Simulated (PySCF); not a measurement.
# C₃MnN₃−: ligand-field states

Wanted: ligand-field states for C₃MnN₃−.

Computed with PySCF 2.14.0 and routines of our own; the level stands in each step. Atoms count from 0.

## 1. The starting structure

7 atoms, charge -1, states of the metal's open shell are computed; geometry from: model geometry, bond lengths from ionic radii.

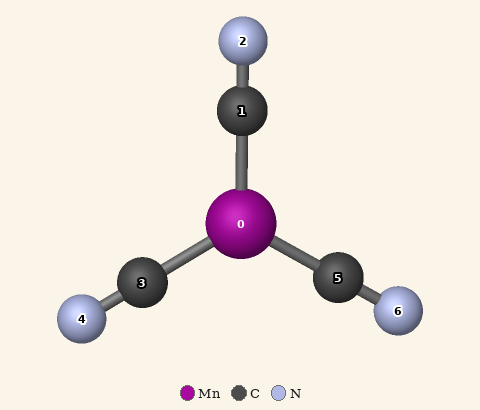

The starting geometry (manganese purple, carbon dark grey, nitrogen light blue); sticks join atoms by distance alone.

## 2. Ligand-field states: state-averaged CASSCF in water

What the job is given:

```
{"job": {"kind": "lf", "basis": {"metal": "x2c-TZVPall", "ligand": "x2c-SVPall"}, "nevpt": true, "solvent": "water"}, "charge": -1, "metal": "Mn", "open_shell": "d5"}
Mn     0.000000     0.000000     0.000000
C      1.890000     0.000000     0.000000
N      3.055000     0.000000     0.000000
C     -0.945000     1.636788     0.000000
N     -1.527500     2.645708     0.000000
C     -0.945000    -1.636788     0.000000
N     -1.527500    -2.645708     0.000000
```

Method: state-averaged CASSCF of the metal d shell, SC-NEVPT2 on the averaged canonical orbitals, state-interaction spin-orbit coupling.

On the command line:

```
OMP_NUM_THREADS=1 python lf_run.py task.json out
```

The driver reads the jobs from task.json and runs them one after another.

Log:

```text
basis functions 132, electrons 65, active (5e, 5o)
stage 1: DIIS on the effective Fock matrix, level shift 0.30
cycle   1  E = -1428.5369724880  dE = -1.429e+03  max|g| = 2.899e+00
cycle   2  E = -1432.3214945744  dE = -3.785e+00  max|g| = 1.631e+00
cycle   3  E = -1433.5409772792  dE = -1.219e+00  max|g| = 1.534e+00
cycle   4  E = -1434.1038207071  dE = -5.628e-01  max|g| = 9.099e-02
cycle   5  E = -1434.1379213760  dE = -3.410e-02  max|g| = 9.142e-02
cycle   6  E = -1434.1489395876  dE = -1.102e-02  max|g| = 3.157e-02
cycle   7  E = -1434.1500042857  dE = -1.065e-03  max|g| = 2.239e-02
cycle   8  E = -1434.1507277665  dE = -7.235e-04  max|g| = 1.463e-02
cycle   9  E = -1434.1510113234  dE = -2.836e-04  max|g| = 5.106e-03
cycle  10  E = -1434.1510579887  dE = -4.667e-05  max|g| = 2.211e-03
cycle  11  E = -1434.1510760255  dE = -1.804e-05  max|g| = 1.089e-03
...
cycle  32  E = -1434.1510799854  dE =  1.137e-11  max|g| = 1.503e-05
cycle  33  E = -1434.1510799854  dE =  2.638e-11  max|g| = 1.633e-05
cycle  34  E = -1434.1510799854  dE =  1.887e-11  max|g| = 1.673e-05
cycle  35  E = -1434.1510799853  dE =  1.614e-11  max|g| = 1.524e-05
cycle  36  E = -1434.1510799853  dE =  2.592e-11  max|g| = 1.742e-05
cycle  37  E = -1434.1510799853  dE =  4.525e-11  max|g| = 1.948e-05
cycle  38  E = -1434.1510799854  dE = -1.223e-10  max|g| = 1.758e-05
cycle  39  E = -1434.1510799854  dE = -5.230e-12  max|g| = 1.662e-05
cycle  40  E = -1434.1510799854  dE = -1.432e-11  max|g| = 1.525e-05
stage 2: quasi-Newton rotations from the point of smallest gradient
cycle  42  E = -1434.1510799856  dE = -2.055e-10  max|g| = 3.218e-06
converged average energy = -1434.1510799856

 mult deg   label        CASSCF/cm-1   NEVPT2/cm-1
   6   1   6A1'                0.0           0.0
   4   1   4A2''           24730.6       20775.7
   4   2   4E''            25708.0       21609.3
   4   1   4A1''           25619.0       21622.3
   4   2   4E'             26439.5       23305.1
   4   2   4E'             26785.9       23690.3
   4   1   4A1'            27656.4       25055.6
   4   2   4E''            29739.2       25515.7
   4   1   4A2'            31697.3       27180.2
   4   1   4A1'            32544.4       28013.6
   4   2   4E'             33279.9       28296.5
   4   2   4E''            36115.7       31673.3
   2   2   2E'             36618.8       31814.4
   2   1   2A2''           37303.8       33085.4
   2   1   2A1''           37299.2       33327.1
   2   2   2E''            37612.8       33736.1
   2   1   2A1'            37894.4       33891.2
   2   1   2A1''           41382.2       33941.8
   2   1   2A2''           41805.9       34291.0
   2   2   2E'             38749.5       35384.2
   2   2   2E''            42550.8       35654.5
   2   2   2E''            39209.7       35964.4
   2   2   2E'             41836.8       36282.1
   2   1   2A2'            39717.5       36500.5
   2   1   2A1'            39778.3       36574.1
   2   1   2A1'            44048.4       37290.2
   2   2   2E''            43937.2       37598.7
   2   2   2E'             44586.6       37984.5
   2   1   2A2'            44231.6       38278.6
   2   1   2A1'            46473.3       39431.8
   2   2   2E'             45808.3       39505.1
   4   1   4A2'            46868.5       40202.6
   2   1   2A2''           46813.4       40937.8
   2   1   2A1''           46654.7       41022.5
   2   1   2A2'            47220.0       41556.5
   2   2   2E''            47553.6       41659.9
   2   2   2E'             47754.0       42124.6
   4   2   4E'             47726.3       42344.4
   4   1   4A2''           48335.6       42801.9
   4   2   4E''            48750.6       43064.1
   4   1   4A1''           48658.6       43078.9
   2   2   2E''            49333.6       43297.0
   2   2   2E''            49023.4       43323.3
   2   2   2E'             51241.1       44871.2
   2   1   2A2''           50946.9       44983.4
   2   1   2A1'            54735.6       45308.3
   2   1   2A1''           51732.3       45321.2
   2   2   2E'             53035.0       47509.9
   2   2   2E''            54727.6       47737.6
   2   1   2A2'            55631.0       48968.1
   2   2   2E'             56167.5       50504.5
   2   1   2A1''           57300.0       52215.6
   2   1   2A2''           57329.8       52385.8
   2   2   2E'             66697.4       56957.6
   2   2   2E''            67116.8       58567.1
   2   2   2E''            71124.5       60051.4
   2   1   2A1'            71841.4       61285.4
   2   1   2A1'            69924.1       61708.5
   2   2   2E'             71852.0       61917.2
   2   1   2A2''           72889.4       63349.6

spin-orbit levels / cm-1
      0.00  x2  6A1' 1.00
      1.12  x2  6A1' 1.00
      1.68  x2  6A1' 1.00
  20766.96  x2  4A2'' 0.99
  20769.53  x2  4A2'' 1.00
  21431.91  x2  4E'' 1.00
  21550.00  x2  4E'' 1.00
  21615.55  x2  4A1'' 0.99
  21622.50  x2  4A1'' 0.93 4E'' 0.06
  21661.27  x2  4E'' 0.94 4A1'' 0.06
  21761.55  x2  4E'' 0.99
  23223.17  x2  4E' 0.98
  23281.60  x2  4E' 0.99
  23330.62  x2  4E' 0.99
  23367.20  x2  4E' 0.98
  23665.62  x2  4E' 0.98
  23686.37  x2  4E' 0.99
  23703.22  x2  4E' 1.00
  23720.81  x2  4E' 0.98
  25052.07  x2  4A1' 0.99
  25055.34  x2  4A1' 1.00
  25344.17  x2  4E'' 0.99
  25442.11  x2  4E'' 0.98
  25551.59  x2  4E'' 0.98
  25690.57  x2  4E'' 0.99
  27088.34  x2  4A2' 0.89 4A1' 0.10
  27184.96  x2  4A2' 0.97
  28012.77  x2  4A1' 0.97
  28102.42  x2  4A1' 0.89 4A2' 0.10
  28231.24  x2  4E' 0.98
```

Run time: 34 s. Hardware: 1 thread of Intel Xeon Platinum 8259CL at 2.50GHz, shared host; peak memory 0.33 GiB.

From this job:

```csv
quantity,value
spin-orbit constant ζ,280 cm⁻¹
```

Powder susceptibility:

```csv
T (K),χT (cm³ K/mol),μ(eff)
2,4.321,5.88
5,4.375,5.92
10,4.383,5.92
20,4.385,5.92
30,4.386,5.92
50,4.386,5.92
75,4.386,5.92
100,4.386,5.92
150,4.386,5.92
200,4.386,5.92
250,4.386,5.92
300,4.386,5.92
```

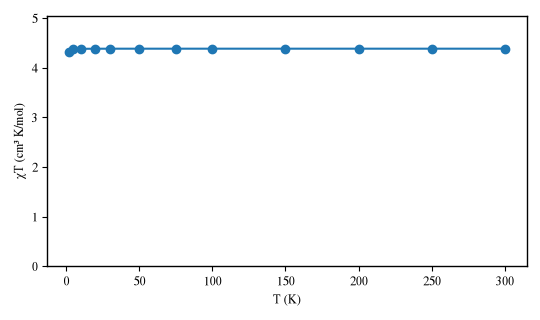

χT against temperature.

## 3. Ligand-field states: state-averaged CASSCF (pyramidal angle at 95°) in water

What the job is given:

```
{"job": {"kind": "lf", "basis": {"metal": "x2c-TZVPall", "ligand": "x2c-SVPall"}, "nevpt": true, "solvent": "water", "reuse": true}, "charge": -1, "metal": "Mn", "open_shell": "d5"}
Mn     0.000000     0.000000     0.000000
C      1.882808     0.000000    -0.164724
N      3.043375     0.000000    -0.266261
C     -0.941404     1.630560    -0.164724
N     -1.521687     2.635640    -0.266261
C     -0.941404    -1.630560    -0.164724
N     -1.521687    -2.635640    -0.266261
```

Level: state-averaged CASSCF of the metal d shell, SC-NEVPT2 on the averaged canonical orbitals, state-interaction spin-orbit coupling.

Log:

```text
basis functions 132, electrons 65, active (5e, 5o)
start from the orbitals of the previous structure
stage 1: DIIS on the effective Fock matrix, level shift 0.30
cycle   1  E = -1430.0575013750  dE = -1.430e+03  max|g| = 2.354e+00
cycle   2  E = -1433.7442463455  dE = -3.687e+00  max|g| = 9.025e-01
cycle   3  E = -1434.0599759473  dE = -3.157e-01  max|g| = 3.116e-01
cycle   4  E = -1434.1058323418  dE = -4.586e-02  max|g| = 1.261e-01
cycle   5  E = -1434.1155746090  dE = -9.742e-03  max|g| = 1.448e-01
cycle   6  E = -1434.1411956948  dE = -2.562e-02  max|g| = 6.622e-02
cycle   7  E = -1434.1457854860  dE = -4.590e-03  max|g| = 4.926e-02
cycle   8  E = -1434.1481036714  dE = -2.318e-03  max|g| = 3.190e-02
cycle   9  E = -1434.1491141073  dE = -1.010e-03  max|g| = 2.248e-02
cycle  10  E = -1434.1495836827  dE = -4.696e-04  max|g| = 1.765e-02
cycle  11  E = -1434.1497970206  dE = -2.133e-04  max|g| = 1.515e-02
cycle  12  E = -1434.1499079568  dE = -1.109e-04  max|g| = 1.405e-02
cycle  13  E = -1434.1499946024  dE = -8.665e-05  max|g| = 1.202e-02
cycle  14  E = -1434.1500905977  dE = -9.600e-05  max|g| = 9.075e-03
cycle  15  E = -1434.1501511297  dE = -6.053e-05  max|g| = 5.546e-03
cycle  16  E = -1434.1501620383  dE = -1.091e-05  max|g| = 5.704e-03
cycle  17  E = -1434.1501665857  dE = -4.547e-06  max|g| = 5.536e-03
cycle  18  E = -1434.1501669810  dE = -3.953e-07  max|g| = 5.611e-03
cycle  19  E = -1434.1501726660  dE = -5.685e-06  max|g| = 4.826e-03
cycle  20  E = -1434.1501773455  dE = -4.680e-06  max|g| = 4.371e-03
cycle  21  E = -1434.1501819830  dE = -4.637e-06  max|g| = 4.070e-03
cycle  22  E = -1434.1501847658  dE = -2.783e-06  max|g| = 3.850e-03
cycle  23  E = -1434.1501857847  dE = -1.019e-06  max|g| = 3.886e-03
cycle  24  E = -1434.1501846766  dE =  1.108e-06  max|g| = 4.049e-03
cycle  25  E = -1434.1501977183  dE = -1.304e-05  max|g| = 1.542e-03
cycle  26  E = -1434.1501987745  dE = -1.056e-06  max|g| = 1.167e-03
stage 2: quasi-Newton rotations from the point of smallest gradient
cycle  28  E = -1434.1502026810  dE = -3.906e-06  max|g| = 4.145e-04
cycle  29  E = -1434.1502028577  dE = -1.767e-07  max|g| = 5.332e-04
cycle  30  E = -1434.1502029913  dE = -1.336e-07  max|g| = 6.484e-05
cycle  31  E = -1434.1502030024  dE = -1.105e-08  max|g| = 4.162e-05
cycle  32  E = -1434.1502030094  dE = -7.054e-09  max|g| = 1.182e-05
cycle  33  E = -1434.1502030098  dE = -3.724e-10  max|g| = 3.446e-06
converged average energy = -1434.1502030098

 mult deg   label        CASSCF/cm-1   NEVPT2/cm-1
   6   1   6A1                 0.0           0.0
   4   1   4A1             24770.6       20816.1
   4   1   4A2             25167.9       20974.9
   4   2   4E              25232.2       21072.4
   4   2   4E              26596.4       23258.6
   4   2   4E              26805.2       23847.5
   4   1   4A1             27654.4       25050.8
   4   2   4E              29990.4       25792.3
   4   1   4A1             32410.8       27816.0
   4   1   4A2             32224.8       27925.2
   4   2   4E              33208.4       28236.7
   2   2   2E              36376.7       31433.9
   2   1   2A1             36679.5       31643.5
   4   2   4E              36161.5       31753.2
   2   1   2A2             37119.7       33001.7
   2   1   2A1             37899.2       33361.3
   2   2   2E              37444.3       33415.1
   2   1   2A2             38574.6       33951.3
   2   2   2E              38298.1       34347.1
   2   1   2A1             38737.4       34733.6
   2   2   2E              41380.7       35425.7
   2   1   2A1             41465.2       35585.9
   2   2   2E              39045.1       35680.5
   2   1   2A2             42601.8       36567.1
   2   2   2E              42751.8       36579.4
   2   2   2E              44116.7       37718.8
   2   1   2A2             44278.2       38275.4
   2   2   2E              44974.6       38673.5
   2   2   2E              45827.3       39288.8
   2   1   2A1             46102.7       39419.1
   2   1   2A1             45914.5       39705.6
   4   1   4A2             46852.3       40228.2
   2   1   2A2             46342.3       40596.0
   2   1   2A1             47217.2       40879.0
   2   2   2E              46913.2       41280.3
   2   1   2A2             47329.4       41845.2
   4   2   4E              47768.9       42359.8
   2   2   2E              48159.0       42447.7
   4   1   4A2             48484.3       42848.9
   4   1   4A1             48406.3       42930.7
   2   2   2E              49067.4       43091.3
   4   2   4E              48755.8       43134.8
   2   2   2E              49872.1       44238.3
   2   2   2E              51328.8       45049.2
   2   1   2A1             51060.9       45100.3
   2   1   2A1             54552.5       45198.6
   2   1   2A2             52052.4       45730.9
   2   2   2E              54685.5       47700.7
   2   2   2E              53189.2       47730.1
   2   1   2A2             55689.8       49075.6
   2   2   2E              56004.4       50342.0
   2   1   2A2             57099.1       52004.9
   2   1   2A1             57411.8       52339.0
   2   2   2E              66605.5       57162.9
   2   2   2E              67221.3       58484.8
   2   2   2E              71227.2       60267.4
   2   1   2A1             71891.0       61409.8
   2   1   2A1             69893.9       61740.9
   2   2   2E              71835.7       61805.8
   2   1   2A1             72964.2       63466.0

spin-orbit levels / cm-1
      0.00  x2  6A1 1.00
      1.10  x2  6A1 1.00
      1.65  x2  6A1 1.00
  20782.62  x2  4A1 0.86 4A2 0.12
  20793.96  x2  4A1 0.91 4E 0.08
  20944.51  x2  4E 0.68 4A2 0.31
  20983.55  x2  4A2 0.67 4E 0.28 4A1 0.05
  20996.98  x2  4A2 0.88 4A1 0.12
  21040.93  x2  4E 0.96 4A1 0.03
  21110.54  x2  4E 0.98
  21168.05  x2  4E 0.99
  23211.05  x2  4E 0.99
  23243.28  x2  4E 1.00
  23274.39  x2  4E 1.00
  23303.30  x2  4E 0.99
  23842.11  x2  4E 0.99
  23848.40  x2  4E 0.99
  23850.70  x2  4E 1.00
  23852.91  x2  4E 1.00
  25048.07  x2  4A1 1.00
  25050.87  x2  4A1 1.00
  25619.25  x2  4E 0.99
  25717.95  x2  4E 0.99
  25830.54  x2  4E 0.98
  25966.47  x2  4E 0.99
  27570.91  x2  4A1 0.60 4A2 0.39
  27746.69  x2  4A1 0.77 4A2 0.21
  27974.37  x2  4A2 0.75 4A1 0.19 4E 0.04
  28132.13  x2  4A2 0.44 4E 0.28 4A1 0.27
  28180.94  x2  4E 0.98
```

Run time: 23 s. Hardware: 1 thread of Intel Xeon Platinum 8259CL at 2.50GHz, shared host; peak memory 0.32 GiB.

From this job:

```csv
quantity,value
spin-orbit constant ζ,280 cm⁻¹
```

Powder susceptibility:

```csv
T (K),χT (cm³ K/mol),μ(eff)
2,4.324,5.88
20,4.385,5.92
100,4.386,5.92
300,4.386,5.92
```

## 4. Ligand-field states: state-averaged CASSCF (pyramidal angle at 100°) in water

What the job is given:

```
{"job": {"kind": "lf", "basis": {"metal": "x2c-TZVPall", "ligand": "x2c-SVPall"}, "nevpt": true, "solvent": "water", "reuse": true}, "charge": -1, "metal": "Mn", "open_shell": "d5"}
Mn     0.000000     0.000000     0.000000
C      1.861287     0.000000    -0.328195
N      3.008588     0.000000    -0.530495
C     -0.930643     1.611922    -0.328195
N     -1.504294     2.605513    -0.530495
C     -0.930643    -1.611922    -0.328195
N     -1.504294    -2.605513    -0.530495
```

With the program's defaults for keys left out, this is: state-averaged CASSCF of the metal d shell, SC-NEVPT2 on the averaged canonical orbitals, state-interaction spin-orbit coupling.

Log:

```text
basis functions 132, electrons 65, active (5e, 5o)
start from the orbitals of the previous structure
stage 1: DIIS on the effective Fock matrix, level shift 0.30
cycle   1  E = -1430.0624094839  dE = -1.430e+03  max|g| = 2.287e+00
cycle   2  E = -1433.7429791236  dE = -3.681e+00  max|g| = 8.869e-01
cycle   3  E = -1434.0591410150  dE = -3.162e-01  max|g| = 3.317e-01
cycle   4  E = -1434.1036920446  dE = -4.455e-02  max|g| = 1.218e-01
cycle   5  E = -1434.1123151137  dE = -8.623e-03  max|g| = 1.489e-01
cycle   6  E = -1434.1390050933  dE = -2.669e-02  max|g| = 6.386e-02
cycle   7  E = -1434.1432990425  dE = -4.294e-03  max|g| = 4.721e-02
cycle   8  E = -1434.1457923777  dE = -2.493e-03  max|g| = 3.126e-02
cycle   9  E = -1434.1465928520  dE = -8.005e-04  max|g| = 2.134e-02
cycle  10  E = -1434.1469863090  dE = -3.935e-04  max|g| = 1.813e-02
cycle  11  E = -1434.1471779059  dE = -1.916e-04  max|g| = 1.368e-02
cycle  12  E = -1434.1472754526  dE = -9.755e-05  max|g| = 1.274e-02
cycle  13  E = -1434.1473383217  dE = -6.287e-05  max|g| = 1.113e-02
cycle  14  E = -1434.1474087711  dE = -7.045e-05  max|g| = 8.831e-03
cycle  15  E = -1434.1474701225  dE = -6.135e-05  max|g| = 5.651e-03
cycle  16  E = -1434.1474836682  dE = -1.355e-05  max|g| = 4.698e-03
cycle  17  E = -1434.1474856126  dE = -1.944e-06  max|g| = 4.622e-03
cycle  18  E = -1434.1474855798  dE =  3.274e-08  max|g| = 4.399e-03
cycle  19  E = -1434.1474889408  dE = -3.361e-06  max|g| = 3.999e-03
cycle  20  E = -1434.1474916826  dE = -2.742e-06  max|g| = 3.801e-03
cycle  21  E = -1434.1474949077  dE = -3.225e-06  max|g| = 3.392e-03
cycle  22  E = -1434.1474953902  dE = -4.825e-07  max|g| = 3.476e-03
cycle  23  E = -1434.1474951254  dE =  2.647e-07  max|g| = 3.587e-03
cycle  24  E = -1434.1474947249  dE =  4.005e-07  max|g| = 3.718e-03
cycle  25  E = -1434.1475066700  dE = -1.195e-05  max|g| = 1.791e-03
cycle  26  E = -1434.1475065231  dE =  1.469e-07  max|g| = 1.538e-03
stage 2: quasi-Newton rotations from the point of smallest gradient
cycle  28  E = -1434.1475115411  dE = -5.018e-06  max|g| = 6.100e-04
cycle  29  E = -1434.1475117749  dE = -2.339e-07  max|g| = 7.243e-04
cycle  30  E = -1434.1475120070  dE = -2.321e-07  max|g| = 5.953e-05
cycle  31  E = -1434.1475120126  dE = -5.538e-09  max|g| = 2.605e-05
cycle  32  E = -1434.1475120150  dE = -2.408e-09  max|g| = 1.259e-05
cycle  33  E = -1434.1475120154  dE = -4.795e-10  max|g| = 9.181e-06
converged average energy = -1434.1475120154

 mult deg   label        CASSCF/cm-1   NEVPT2/cm-1
   6   1   6A1                 0.0           0.0
   4   1   4A2             24145.7       19595.2
   4   2   4E              24348.7       19933.3
   4   1   4A1             24872.5       20913.6
   4   2   4E              26552.1       22970.7
   4   2   4E              26925.4       24105.0
   4   1   4A1             27641.7       25030.2
   4   2   4E              30601.5       26433.8
   4   1   4A1             32048.7       27284.5
   2   1   2A1             34321.5       27357.1
   4   2   4E              33055.5       28148.6
   4   1   4A2             33464.2       29576.9
   2   2   2E              35809.4       30624.8
   2   2   2E              36579.5       31344.6
   2   1   2A2             37004.0       31796.2
   4   2   4E              36274.4       31964.5
   2   1   2A2             36611.9       32125.4
   2   1   2A1             37600.5       33080.3
   2   2   2E              37514.1       33157.3
   2   2   2E              38371.4       34465.6
   2   2   2E              40905.7       35256.3
   2   1   2A1             38738.5       35356.9
   2   1   2A1             40964.3       35429.2
   2   2   2E              42904.9       37099.7
   2   2   2E              44333.7       37799.9
   2   1   2A2             44088.8       37939.1
   2   2   2E              45086.4       38870.1
   2   1   2A2             44529.7       38884.7
   2   1   2A1             45699.5       39090.5
   2   2   2E              45979.3       39678.6
   4   1   4A2             46792.1       40336.6
   2   1   2A2             45954.8       40400.3
   2   1   2A1             47248.3       41186.7
   2   2   2E              47270.4       41769.7
   2   1   2A2             47417.6       42063.6
   4   1   4A2             48000.9       42155.5
   4   2   4E              47848.9       42335.6
   2   2   2E              48188.1       42589.5
   2   1   2A1             48868.9       42842.0
   4   1   4A1             48611.3       43294.2
   2   2   2E              49281.5       43332.3
   4   2   4E              48830.9       43418.8
   2   2   2E              50677.3       44691.6
   2   1   2A1             54355.7       45083.3
   2   1   2A1             51335.5       45274.3
   2   2   2E              51744.4       46174.3
   2   1   2A2             52862.2       46789.8
   2   2   2E              54616.6       47734.3
   2   2   2E              53664.8       48409.2
   2   1   2A2             55836.2       49406.0
   2   2   2E              55601.8       49961.2
   2   1   2A2             56531.7       51359.3
   2   1   2A1             57635.0       52587.1
   2   2   2E              66410.6       57312.1
   2   2   2E              67416.3       58525.1
   2   2   2E              71484.3       60975.3
   2   2   2E              71784.1       61364.3
   2   1   2A1             69779.1       61757.9
   2   1   2A1             72035.8       61845.8
   2   1   2A2             73230.1       63252.7

spin-orbit levels / cm-1
      0.00  x2  6A1 1.00
      0.99  x2  6A1 1.00
      1.48  x2  6A1 1.00
  19583.98  x2  4A2 0.98
  19588.72  x2  4A2 0.99
  19853.39  x2  4E 0.99
  19906.90  x2  4E 0.99
  19952.75  x2  4E 0.99
  19992.17  x2  4E 1.00
  20917.00  x2  4A1 0.99
  20917.04  x2  4A1 0.99
  22938.22  x2  4E 1.00
  22961.02  x2  4E 1.00
  22982.25  x2  4E 1.00
  23001.88  x2  4E 1.00
  24084.27  x2  4E 1.00
  24101.39  x2  4E 1.00
  24111.86  x2  4E 1.00
  24118.53  x2  4E 1.00
  25028.07  x2  4A1 1.00
  25030.04  x2  4A1 1.00
  26260.40  x2  4E 0.99
  26357.20  x2  4E 0.98
  26467.42  x2  4E 0.98
  26593.38  x2  4E 0.98
  27243.45  x2  4A1 0.98
  27257.26  x2  4A1 0.97
  27346.56  x2  2A1 0.98
  28115.87  x2  4E 0.99
  28150.09  x2  4E 0.97
```

Run time: 23 s. Hardware: 1 thread of Intel Xeon Platinum 8259CL at 2.50GHz, shared host; peak memory 0.32 GiB.

Key values:

```csv
quantity,value
spin-orbit constant ζ,281 cm⁻¹
```

Powder susceptibility:

```csv
T (K),χT (cm³ K/mol),μ(eff)
2,4.336,5.89
20,4.385,5.92
100,4.386,5.92
300,4.386,5.92
```

(Part 1 of 2 ends here.)
